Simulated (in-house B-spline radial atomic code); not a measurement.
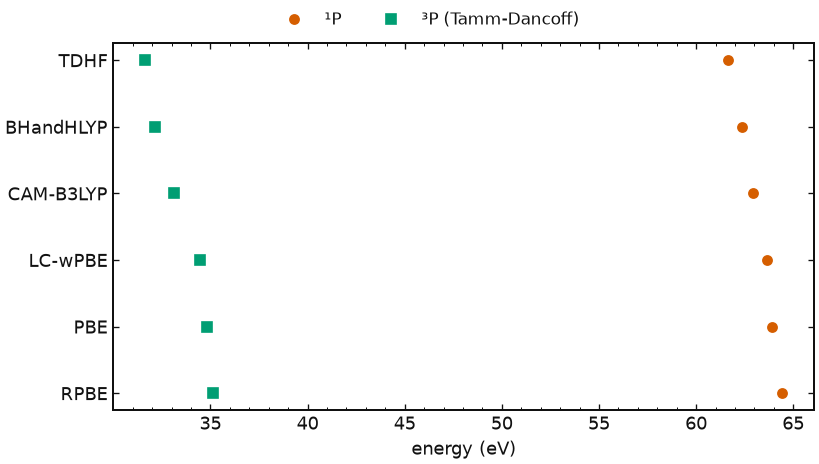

Sc¹⁷⁺ (Z = 21), configuration [He] 2s2. All runs are linear response, scalar-relativistic (spin-free X2C), without spin-orbit coupling, computed with an in-house B-spline radial code. The plot shows the lowest ¹P (full response) and ³P (Tamm-Dancoff) excitations, 2s→2p, by BHandHLYP, CAM-B3LYP, LC-wPBE, PBE, RPBE and TDHF.

Q: How far do the methods spread?

A: The ¹P energy runs from 61.7 eV (TDHF) to 64.4 eV (RPBE), the ³P energy from 31.6 eV (TDHF) to 35.1 eV (RPBE). The gap between the two (full singlet less Tamm-Dancoff triplet) is smallest for PBE (29.1 eV) and largest for BHandHLYP (30.2 eV).

Time and hardware: 6 timed runs behind this took 0.3 to 0.6 s of wall time each (median 0.4 s), on one thread of Intel Xeon Platinum 8259CL (Skylake/Cascade Lake). The hosts were shared, so the times are rough.
